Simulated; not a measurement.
## Mo(100) / 3 layers NaF / Mo(100): current against voltage

How does Mo(100) / 3 layers NaF / Mo(100) conduct as the bias rises, and where does the voltage fall?

Method: plane-wave DFT, PBE+D3(BJ), PAW files; relaxation of a short slab with its lowest layers held; PAW set soft_1, in the first sound run; inputs show where later runs differ.

### 1. Starting point

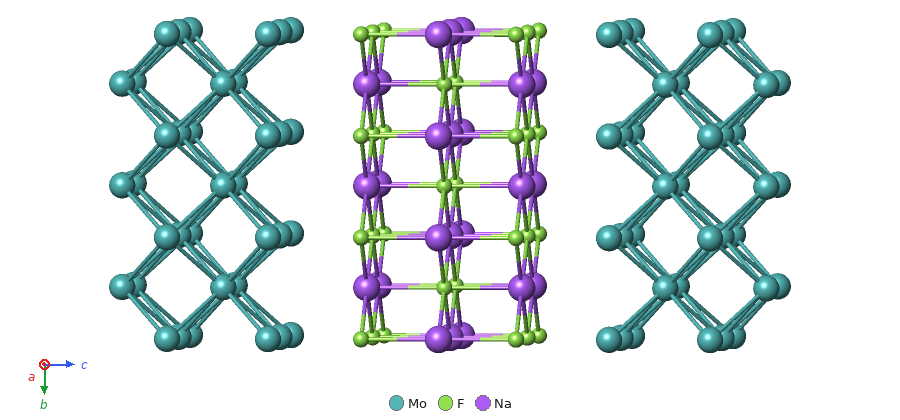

The starting structure, seen from the side, with the c axis across the page (molybdenum teal, fluorine green, sodium purple). 2×3×1 cells are drawn. Some periodic images of atoms are drawn too.

The cell holds 14 atoms: 8 Mo, 3 F and 3 Na. Its edges and angles: a = 3.147 Å, b = 3.147 Å, c = 35.066 Å, α = 90.0°, β = 90.0°, γ = 90.0°. It derives from NaF and Mo. Vacuum lies along c.

### 2. Relaxation of a short slab

The distances at the junction aren't known in advance. A short slab of four layers a side finds them cheaply; its lowest layers are held. D3(BJ) dispersion is added in case the barrier binds weakly; it also acts between the metal's atoms, where it tends to overbind.

Input file input.yaml:

```yaml
crystal:
  lattice:
    - [3.147, 0.0, 0.0]
    - [0.0, 3.147, 0.0]
    - [0.0, 0.0, 35.0660333354]
  atoms:
    - { symbol: Mo, position: [0.5, 0.5, 0.1711057519] }
    - { symbol: Mo, position: [0.0, 0.0, 0.2159782353] }
    - { symbol: Mo, position: [0.5, 0.5, 0.2608507188] }
    - { symbol: Mo, position: [0.0, 0.0, 0.3057232022] }
    - { symbol: F, position: [0.0, 0.0, 0.3884243156] }
    - { symbol: Na, position: [0.5, 0.5, 0.3884243156] }
    - { symbol: F, position: [0.5, 0.5, 0.457223562] }
    - { symbol: Na, position: [0.0, 0.0, 0.457223562] }
    - { symbol: F, position: [0.0, 0.0, 0.5260228084] }
    - { symbol: Na, position: [0.5, 0.5, 0.5260228084] }
    - { symbol: Mo, position: [0.0, 0.0, 0.6087239218] }
    - { symbol: Mo, position: [0.5, 0.5, 0.6535964053] }
    - { symbol: Mo, position: [0.0, 0.0, 0.6984688887] }
    - { symbol: Mo, position: [0.5, 0.5, 0.7433413722] }
kpoints:
  mp_grid: { grid: [8, 8, 1] }
hamiltonian:
  xc: pbe
  dispersion: d3bj
  pseudopotentials: { kind: paw, paw: { folder: soft_1 } }
scf:
  occupations: { method: fermi_dirac, width: 0.1 }
relax:
  f_tol: 0.03
  max_steps: 80
  constraints: [{ sites: [0, 1] }]
output:
  write_potential: true
  write_density: true
  volumetric_format: npy
```

Launch:

```
dft run input.yaml --threads 4 --pin off --max-ram 15360MiB --backend cpu --events-out ev --progress --plain --runs-dir out
```

Numbers of over 12 decimals in the logs are rounded to 6 here.

What it wrote:

```text
Warning: crystal.symmetry: narrowed to the stabiliser of the relax constraints — unitary ops 16 → 8; lowered at sites 0, 1, 12, 13 (the operations that carried what is held of a site onto what its image site leaves free; the constrained walk keeps no symmetry that its constraints do not admit)
Engine: dft, aarch64-unknown-linux-gnu
Pseudopotentials: kind: paw
Pseudopotential: Mo, paw, valence charge 14, recommended cutoff 420 eV (normal), soft_1/Mo.paw
Pseudopotential: F, paw, valence charge 7, recommended cutoff 420 eV (normal), soft_1/F.paw
Pseudopotential: Na, paw, valence charge 9, recommended cutoff 420 eV (normal), soft_1/Na.paw
Functional definition: PBE
  parameter kappa = 0.804
  parameter beta = 0.066725
  exchange = pbe_x(kappa = kappa, mu = beta*pi^2/3)
  correlation = pbe_c(beta = beta)
Crystal: 14 atoms, lattice volume = 347.280 Å³
Basis set: ecut = 420 eV, 6861 PW (Γ), exchange–correlation on 48×48×480 points (8 copies of the dense FFT grid, shifted against one another)
Bands: 96, of which v1, the nominal top of the filled ones, is band 80 counted from 1 (79 counted from 0)
Symmetry: 8 space group operations
k-points: 15 of 64
Non-local potential: Mo, projectors of the file, l = 0: 3, l = 1: 2, l = 2: 2, l = 3: 1
Non-local potential: F, projectors of the file, l = 0: 2, l = 1: 2, l = 2: 1
Non-local potential: Na, projectors of the file, l = 0: 3, l = 1: 2, l = 2: 1
PAW form: soft (Blöchl's): semilocal exchange-correlation on the pseudo side does not see the compensation charge
PAW one-centre angular grid: Mo, 590 points (default); XC on 64 Gauss nodes
PAW one-centre angular grid: F, 110 points (default); XC on 64 Gauss nodes
PAW one-centre angular grid: Na, 110 points (default); XC on 64 Gauss nodes
Initial density: superposition of atomic densities (neutral atoms: chi_scale 0, normalization atom)
Initial wavefunctions: pseudopotential atomic-orbital guess
Functional: x = pbe(κ = 0.804, μ = 0.219515), c = pbe(β = 0.066725)
SCF iter   1: F=—  HF=-46548.036714 eV  |F-HF|=—  |Δ(HF+E_count)|=         —  Δρ=8.57e-2  dr2=7.19e1  ethr=3.10e-3  ⟨swp⟩=7.5  Hψ=5501  notcnv=0
preconditioner: auto → LDOS  [metal: Δε(μ)=0.023 eV  Ē_g=5.971 eV  σ=0.100 eV  W_gap=0.06  n_scr=86 (ndim 8)  ℏωp=16.2 eV  f_vac=0.329  D(μ)=8.03/eV (n_scr^D=42)  β→1.0]
SCF iter   2: F=—  HF=-46547.241026 eV  |F-HF|=—  |Δ(HF+E_count)|=   7.96e-1  Δρ=1.10e-1  dr2=1.05e2  ethr=3.10e-3  ⟨swp⟩=4.0  Hψ=4200  notcnv=0
SCF iter   3: F=—  HF=-46537.493683 eV  |F-HF|=—  |Δ(HF+E_count)|=    9.75e0  Δρ=1.51e-2  dr2=9.63e-1  ethr=3.10e-3  ⟨swp⟩=3.1  Hψ=3695  notcnv=0  defer=1
SCF iter   4: F=—  HF=-46537.439364 eV  |F-HF|=—  |Δ(HF+E_count)|=   5.43e-2  Δρ=7.37e-3  dr2=1.58e-1  ethr=6.02e-4  ⟨swp⟩=2.1  Hψ=2549  notcnv=0
SCF iter   5: F=—  HF=-46537.423751 eV  |F-HF|=—  |Δ(HF+E_count)|=   1.56e-2  Δρ=3.05e-3  dr2=7.63e-2  ethr=9.85e-5  ⟨swp⟩=2.1  Hψ=2144  notcnv=0
SCF iter   6: F=—  HF=-46537.422112 eV  |F-HF|=—  |Δ(HF+E_count)|=   1.64e-3  Δρ=1.07e-3  dr2=1.26e-2  ethr=4.77e-5  ⟨swp⟩=2.0  Hψ=1761  notcnv=0
SCF iter   7: F=—  HF=-46537.422541 eV  |F-HF|=—  |Δ(HF+E_count)|=   4.28e-4  Δρ=3.36e-4  dr2=1.73e-3  ethr=7.89e-6  ⟨swp⟩=2.0  Hψ=1957  notcnv=0
SCF iter   8: F=—  HF=-46537.422590 eV  |F-HF|=—  |Δ(HF+E_count)|=   4.91e-5  Δρ=2.02e-4  dr2=5.51e-4  ethr=1.08e-6  ⟨swp⟩=2.0  Hψ=1887  notcnv=0
SCF iter   9: F=—  HF=-46537.422597 eV  |F-HF|=—  |Δ(HF+E_count)|=   7.85e-6  Δρ=5.01e-5  dr2=4.86e-5  ethr=3.45e-7  ⟨swp⟩=2.0  Hψ=1906  notcnv=0
SCF iter  10: F=-46537.422600 eV  HF=-46537.422601 eV  |F-HF|=3.66e-7  |Δ(HF+E_count)|=   3.30e-6  Δρ=1.77e-5  dr2=2.41e-6  ethr=1.41e-8  ⟨swp⟩=11.5  Hψ=11765  notcnv=0
SCF 1 converged in 10 iterations: F = -46537.422600 eV  dr2 = 2.41e-6
  greatest PAW one-centre occupation: 0.999 electrons in one spin orbital (limit 2), on the Na atom at site 7 (counted from 0), in its partial waves of l = 0
relax step   1: F+E_penalty+E_count = -46537.42260041 eV  Δ(F+E_penalty+E_count) = +0.000e0 eV  max|allowed force component| = 1.663e0 eV/Å  Δτ_max = 0.0000 Å  (10 SCF iters, dr2 threshold 2.25e-5 eV, accepted)
Initial density: handed on by an earlier stage of this run
Initial wavefunctions: those handed on with the density
iter 1 solved again at ethr=2.22e-3 eV; its pass at ethr=3.10e-3 eV (dr2=3.56e0 eV) is discarded
SCF iter   1: F=—  HF=-46537.960745 eV  |F-HF|=—  |Δ(HF+E_count)|=         —  Δρ=1.34e-2  dr2=3.68e0  ethr=2.22e-3  ⟨swp⟩=1.0  Hψ=4971  notcnv=0
preconditioner: auto → LDOS  [metal: Δε(μ)=0.017 eV  Ē_g=4.744 eV  σ=0.100 eV  W_gap=0.04  n_scr=86 (ndim 8)  ℏωp=16.2 eV  f_vac=0.342  D(μ)=9.11/eV (n_scr^D=60)  β→1.0]
SCF iter   2: F=—  HF=-46537.928268 eV  |F-HF|=—  |Δ(HF+E_count)|=   3.25e-2  Δρ=5.39e-3  dr2=3.20e-1  ethr=2.22e-3  ⟨swp⟩=2.1  Hψ=1825  notcnv=0
SCF iter   3: F=—  HF=-46537.912312 eV  |F-HF|=—  |Δ(HF+E_count)|=   1.60e-2  Δρ=2.92e-3  dr2=7.31e-2  ethr=2.00e-4  ⟨swp⟩=2.1  Hψ=2208  notcnv=0
SCF iter   4: F=—  HF=-46537.905939 eV  |F-HF|=—  |Δ(HF+E_count)|=   6.37e-3  Δρ=4.93e-4  dr2=9.69e-4  ethr=4.57e-5  ⟨swp⟩=2.0  Hψ=1885  notcnv=0
SCF iter   5: F=—  HF=-46537.906100 eV  |F-HF|=—  |Δ(HF+E_count)|=   1.61e-4  Δρ=2.82e-4  dr2=4.99e-4  ethr=6.06e-7  ⟨swp⟩=2.1  Hψ=2141  notcnv=0
SCF iter   6: F=—  HF=-46537.906146 eV  |F-HF|=—  |Δ(HF+E_count)|=   4.63e-5  Δρ=1.12e-4  dr2=8.64e-5  ethr=6.25e-8  ⟨swp⟩=11.2  Hψ=13524  notcnv=0
SCF iter   7: F=-46537.906155 eV  HF=-46537.906154 eV  |F-HF|=5.68e-7  |Δ(HF+E_count)|=   8.28e-6  Δρ=3.14e-5  dr2=3.83e-6  ethr=5.40e-8  ⟨swp⟩=12.1  Hψ=13532  notcnv=0
SCF 2 converged in 7 iterations: F = -46537.906155 eV  dr2 = 3.83e-6
relax step   2: F+E_penalty+E_count = -46537.90615502 eV  Δ(F+E_penalty+E_count) = -4.836e-1 eV  max|allowed force component| = 6.070e-1 eV/Å  Δτ_max = 0.1946 Å  (7 SCF iters, dr2 threshold 1.00e-4 eV, accepted)
SCF iter   1: F=—  HF=-46538.425107 eV  |F-HF|=—  |Δ(HF+E_count)|=         —  Δρ=2.46e-2  dr2=1.80e1  ethr=3.10e-3  ⟨swp⟩=5.1  Hψ=3390  notcnv=0
preconditioner: auto → LDOS  [metal: Δε(μ)=0.070 eV  Ē_g=4.719 eV  σ=0.100 eV  W_gap=0.17  n_scr=86 (ndim 8)  ℏωp=16.2 eV  f_vac=0.348  D(μ)=8.63/eV (n_scr^D=50)  β→1.0]
SCF iter   2: F=—  HF=-46538.235919 eV  |F-HF|=—  |Δ(HF+E_count)|=   1.89e-1  Δρ=1.65e-2  dr2=5.08e0  ethr=3.10e-3  ⟨swp⟩=2.1  Hψ=2039  notcnv=0
SCF iter   3: F=—  HF=-46538.056374 eV  |F-HF|=—  |Δ(HF+E_count)|=   1.80e-1  Δρ=4.83e-3  dr2=3.71e-1  ethr=3.10e-3  ⟨swp⟩=2.1  Hψ=1923  notcnv=0
SCF iter   4: F=—  HF=-46538.041603 eV  |F-HF|=—  |Δ(HF+E_count)|=   1.48e-2  Δρ=7.20e-4  dr2=5.09e-3  ethr=2.32e-4  ⟨swp⟩=1.7  Hψ=1745  notcnv=0
SCF iter   5: F=—  HF=-46538.041322 eV  |F-HF|=—  |Δ(HF+E_count)|=   2.81e-4  Δρ=2.94e-4  dr2=7.36e-4  ethr=3.18e-6  ⟨swp⟩=2.1  Hψ=2172  notcnv=0
SCF iter   6: F=—  HF=-46538.041385 eV  |F-HF|=—  |Δ(HF+E_count)|=   6.24e-5  Δρ=1.63e-4  dr2=1.07e-4  ethr=4.60e-7  ⟨swp⟩=2.0  Hψ=2139  notcnv=0
SCF iter   7: F=-46538.041375 eV  HF=-46538.041384 eV  |F-HF|=9.01e-6  |Δ(HF+E_count)|=   3.94e-7  Δρ=7.54e-5  dr2=2.05e-5  ethr=1.44e-8  ⟨swp⟩=10.9  Hψ=13087  notcnv=0
SCF 3 converged in 7 iterations: F = -46538.041375 eV  dr2 = 2.05e-5
relax step   3: F+E_penalty+E_count = -46538.04137523 eV  Δ(F+E_penalty+E_count) = -1.352e-1 eV  max|allowed force component| = 2.553e-1 eV/Å  Δτ_max = 0.1992 Å  (7 SCF iters, dr2 threshold 2.30e-5 eV, accepted)
[... from here on, the SCF cycles and remarks between the steps are left out ...]
relax step   4: F+E_penalty+E_count = -46538.16095624 eV  Δ(F+E_penalty+E_count) = -1.196e-1 eV  max|allowed force component| = 1.947e-1 eV/Å  Δτ_max = 0.1950 Å  (8 SCF iters, dr2 threshold 8.69e-6 eV, accepted)
relax step   5: F+E_penalty+E_count = -46538.22630683 eV  Δ(F+E_penalty+E_count) = -6.535e-2 eV  max|allowed force component| = 1.891e-1 eV/Å  Δτ_max = 0.1901 Å  (8 SCF iters, dr2 threshold 6.71e-6 eV, accepted)
relax step   6: F+E_penalty+E_count = -46538.30330295 eV  Δ(F+E_penalty+E_count) = -7.700e-2 eV  max|allowed force component| = 1.663e-1 eV/Å  Δτ_max = 0.1938 Å  (8 SCF iters, dr2 threshold 2.08e-5 eV, accepted)
relax step   7: F+E_penalty+E_count = -46538.34891794 eV  Δ(F+E_penalty+E_count) = -4.561e-2 eV  max|allowed force component| = 1.093e-1 eV/Å  Δτ_max = 0.1955 Å  (7 SCF iters, dr2 threshold 2.14e-5 eV, accepted)
relax step   8: F+E_penalty+E_count = -46538.38970875 eV  Δ(F+E_penalty+E_count) = -4.079e-2 eV  max|allowed force component| = 1.626e-1 eV/Å  Δτ_max = 0.1944 Å  (8 SCF iters, dr2 threshold 5.15e-6 eV, accepted)
relax step   9: F+E_penalty+E_count = -46538.42341309 eV  Δ(F+E_penalty+E_count) = -3.370e-2 eV  max|allowed force component| = 1.432e-1 eV/Å  Δτ_max = 0.1950 Å  (8 SCF iters, dr2 threshold 1.14e-5 eV, accepted)
relax step  10: F+E_penalty+E_count = -46538.46255130 eV  Δ(F+E_penalty+E_count) = -3.914e-2 eV  max|allowed force component| = 1.084e-1 eV/Å  Δτ_max = 0.1934 Å  (8 SCF iters, dr2 threshold 1.59e-5 eV, accepted)
relax step  11: F+E_penalty+E_count = -46538.48069371 eV  Δ(F+E_penalty+E_count) = -1.814e-2 eV  max|allowed force component| = 9.975e-2 eV/Å  Δτ_max = 0.1927 Å  (8 SCF iters, dr2 threshold 6.74e-6 eV, accepted)
relax step  12: F+E_penalty+E_count = -46538.48189328 eV  Δ(F+E_penalty+E_count) = -1.200e-3 eV  max|allowed force component| = 9.998e-2 eV/Å  Δτ_max = 0.0601 Å  (6 SCF iters, dr2 threshold 5.70e-6 eV, accepted)
relax step  13: F+E_penalty+E_count = -46538.48372392 eV  Δ(F+E_penalty+E_count) = -1.831e-3 eV  max|allowed force component| = 4.203e-3 eV/Å  Δτ_max = 0.0217 Å  (5 SCF iters, dr2 threshold 8.46e-6 eV, accepted)
iter 1 solved again at ethr=3.26e-9 eV; its pass at ethr=3.10e-3 eV (dr2=5.21e-6 eV) is discarded
SCF iter   1: F=—  HF=-46538.483543 eV  |F-HF|=—  |Δ(HF+E_count)|=         —  Δρ=3.01e-5  dr2=5.21e-6  ethr=3.26e-9  ⟨swp⟩=1.2  Hψ=3497  notcnv=0
preconditioner: auto → LDOS  [metal: Δε(μ)=0.032 eV  Ē_g=5.196 eV  σ=0.100 eV  W_gap=0.08  n_scr=86 (ndim 8)  ℏωp=16.2 eV  f_vac=0.384  D(μ)=9.49/eV (n_scr^D=68)  β→1.0]
SCF iter   2: F=—  HF=-46538.483728 eV  |F-HF|=—  |Δ(HF+E_count)|=   1.85e-4  Δρ=5.09e-5  dr2=6.10e-6  ethr=3.26e-9  ⟨swp⟩=3.0  Hψ=2656  notcnv=0
SCF iter   3: F=—  HF=-46538.483727 eV  |F-HF|=—  |Δ(HF+E_count)|=   1.36e-6  Δρ=1.39e-5  dr2=4.19e-7  ethr=3.26e-9  ⟨swp⟩=2.6  Hψ=1836  notcnv=0
SCF iter   4: F=-46538.483727 eV  HF=-46538.483727 eV  |F-HF|=4.78e-8  |Δ(HF+E_count)|=   8.75e-9  Δρ=5.61e-6  dr2=7.43e-8  ethr=6.25e-11  ⟨swp⟩=9.1  Hψ=10980  notcnv=0
SCF 14 converged in 4 iterations: F = -46538.483727 eV  dr2 = 7.43e-8
relax step  14: F+E_penalty+E_count = -46538.48372689 eV  Δ(F+E_penalty+E_count) = -2.968e-6 eV  max|allowed force component| = 4.273e-3 eV/Å  Δτ_max = 0.0000 Å  (4 SCF iters, accepted)
NSCF: frozen V_eff on 15 k-points
the band table was solved once a step of the walk had ended and its energy, with any forces and stress, was formed, with the checks that follow a solve (6075 applications of the Hamiltonian). They found nothing against the state; the energy, forces and stress were not computed again (output.eigenvalues in the input reference)
WARN: The output density's exchange-correlation potential varies sharply where the density is thin. Do not read a vacuum level from v_tot or v_xc, or from such a field of the output density. On a cell that repeats whose density bears no net charge and no dipole along the vacuum's axis use v_es (v_loc + v_h of the components); under efield.dipole_correction with no amplitude use v_es + v_field, which holds any externa [...]
SCF converged after 4 iterations
Free energy (F): -46538.483727 eV
Harris-Foulkes:  -46538.483727 eV  (|F-HF|=4.78e-8)
Internal energy: -46538.162040 eV  (E = F + TS)
E sigma→0 (E₀):  -46538.322883 eV
Entropy (-TS):   -0.321687 eV (-22.978 meV/atom)
Fermi energy:    7.277903 eV
--- Per-component energies (eV) ---
  E_band       = -2598.664347
  E_kinetic    = 4315.993848
  E_local      = -235202.569307  (includes V_loc(G=0)·N_el)
  E_nonlocal   = 2295.177696
  E_hartree    = 114991.939664
  E_xc         = -1750.020580
  E_vxc        = -2193.871628  (∫ρ·V_xc dr)
  E_paw        = -27193.007992  (= ΣΔE_a)
  E_vpaw       = -1797.260794  (= ΣTr[D̂ρ^β])
  E_aug_tail   = 0.002412  (compensation charges beyond the density's cutoff)
  E_ewald      = 96009.765883
  E_disp       = -5.443666  (pairwise vdW)
  E_smearing   = -0.321687  (= −TS)
  E_closure    = 0.000000  (closes the sum)
  Σ components = -46538.483727   (vs F -46538.483727, Δ=0.00e0)
--- Forces (eV/Å), atoms counted from 1 ---
  atom   1  Mo     0.00000000    -0.00000000     1.72000449
  atom   2  Mo    -0.00000000     0.00000000    -1.73168387
  atom   3  Mo     0.00000000     0.00000000     0.00095223
  atom   4  Mo     0.00000000    -0.00000000     0.00012232
  atom   5  F      0.00000000     0.00000000     0.00427325
  atom   6  Na     0.00000000     0.00000000     0.00246020
  atom   7  F     -0.00000000     0.00000000    -0.00280004
  atom   8  Na     0.00000000     0.00000000     0.00193068
  atom   9  F      0.00000000     0.00000000     0.00299765
  atom  10  Na     0.00000000     0.00000000     0.00257645
  atom  11  Mo     0.00000000    -0.00000000     0.00024776
  atom  12  Mo    -0.00000000     0.00000000    -0.00161766
  atom  13  Mo    -0.00000000    -0.00000000    -0.00230373
  atom  14  Mo     0.00000000    -0.00000000     0.00286054
  max |Σ_I F_I| component: 2.03e-5 eV/Å
--- Band table (eV; the first three rows and the last of 15) ---
  k-point 0: bands = [... 76 lower, 6.9646, 6.9964, 7.0318, 7.0318, 7.2058, 7.2382, 7.2942, 7.7860, ... 12 higher]
  k-point 1: bands = [... 76 lower, 6.9984, 7.0030, 7.1000, 7.1305, 7.1494, 7.3970, 7.4105, 7.6340, ... 12 higher]
  k-point 2: bands = [... 76 lower, 6.5603, 6.8805, 6.9165, 6.9569, 7.0962, 7.0991, 8.0212, 8.1441, ... 12 higher]
  k-point 14: bands = [... 76 lower, 8.6864, 8.6864, 8.8134, 8.8134, 8.8839, 8.9844, 9.2417, 9.2460, ... 12 higher]
--- Relaxed structure (14 steps of the walk, 14 accepted, 0 SCFs on fresh bases) ---
  F+E_penalty+E_count = -46538.48372689 eV   max|allowed force component| = 4.273e-3 eV/Å
  atoms:
    - { symbol: Mo, position: [0.5, 0.5, 0.171106] }
    - { symbol: Mo, position: [0.0, 0.0, 0.215978] }
    - { symbol: Mo, position: [0.5, 0.5, 0.262227] }
    - { symbol: Mo, position: [-9.01789407187986e-18, 0, 0.301558] }
    - { symbol: F, position: [-4.200688612376008e-17, 0, 0.369021] }
    - { symbol: Na, position: [0.5, 0.5, 0.367293] }
    - { symbol: F, position: [0.5, 0.5, 0.435114] }
    - { symbol: Na, position: [-4.7744141399371374e-17, 0, 0.435170] }
    - { symbol: F, position: [-5.36595177447313e-17, 0, 0.501237] }
    - { symbol: Na, position: [0.5, 0.5, 0.503018] }
    - { symbol: Mo, position: [-8.642604240667703e-17, 0, 0.568802] }
    - { symbol: Mo, position: [0.5, 0.5, 0.607235] }
    - { symbol: Mo, position: [-9.190204493446603e-17, 0, 0.656018] }
    - { symbol: Mo, position: [0.5, 0.5, 0.694500] }
```

Elapsed: 3.3 min, on 4 threads of Arm Neoverse V1, shared host; peak memory 1.2 GiB.

This run has no spin polarisation, although Mo can carry a moment.

Step by step:

```tsv
step	energy less that of the first step (eV)	largest force component (eV/Å)
1	0.0000	1.6625
2	-0.4836	0.6070
3	-0.6188	0.2553
4	-0.7384	0.1947
5	-0.8037	0.1891
6	-0.8807	0.1663
7	-0.9263	0.1093
8	-0.9671	0.1626
9	-1.0008	0.1432
10	-1.0400	0.1084
11	-1.0581	0.0998
12	-1.0593	0.1000
13	-1.0611	0.0042
14	-1.0611	0.0043
```

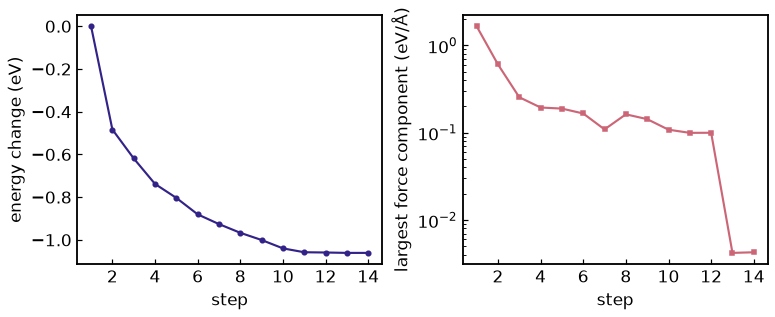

Energy and largest force along the relaxation.

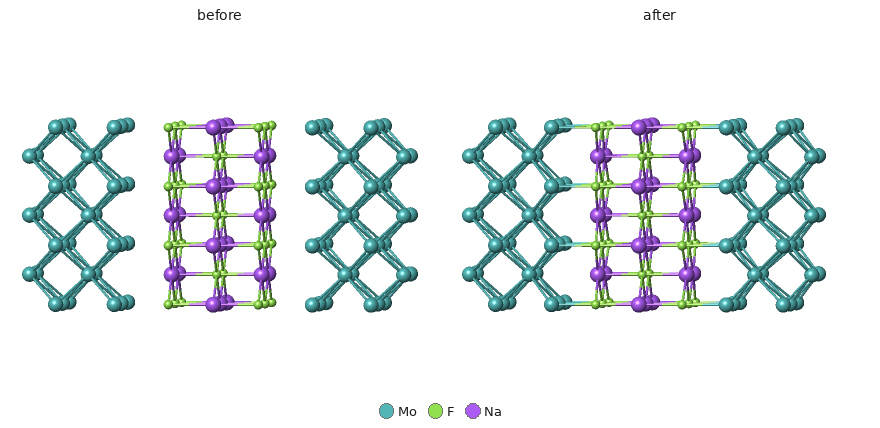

Before and after, at one scale.

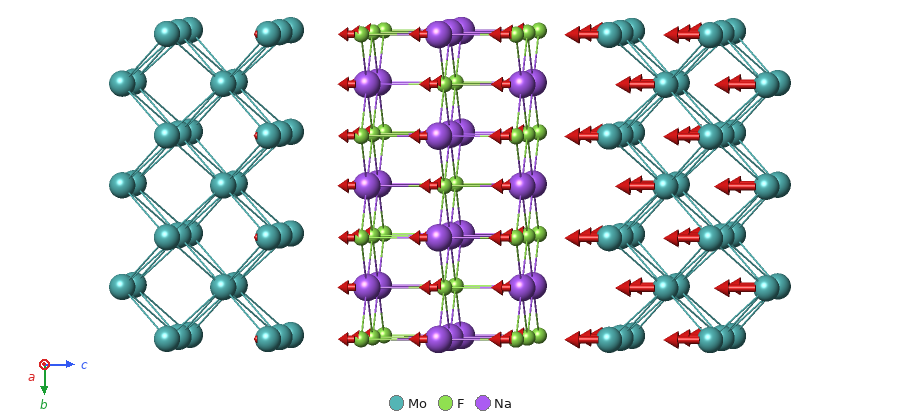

Displacements in the relaxation, scaled; the longest in the cell stands for 1.71 Å. 2×3×1 cells are drawn. Some periodic images of atoms are drawn too.

The atoms that moved most (Å):

```tsv
atom	dx	dy	dz	length
Mo14	0.000	0.000	-1.713	1.713
Mo12	0.000	0.000	-1.626	1.626
Mo13	0.000	0.000	-1.489	1.489
Mo11	0.000	0.000	-1.400	1.400
F9	0.000	0.000	-0.869	0.869
Na10	0.000	0.000	-0.807	0.807
F7	0.000	0.000	-0.775	0.775
Na8	0.000	0.000	-0.773	0.773
```

Numbers from this step:

- free energy: -46538.4837 eV
- energy at zero smearing: -46538.3229 eV
- Fermi energy: 7.278 eV

One spacing between layers goes from 2.90 Å at the start to 2.31 Å. The largest force component on a free atom ends at 0.0043 eV/Å, under the tolerance of 0.03, after 14 steps.

(Part 1 of 2 ends here.)

[Logs are printed without paths, hosts, clocks, repeated set-up lines and the standing remarks that a program may print on its own settings, such as how far it seeks lower states.]

[Hosts, paths, dates, database ids (printed as entryN), source tags and the programs' standing remarks are cut or masked in the printed files.]
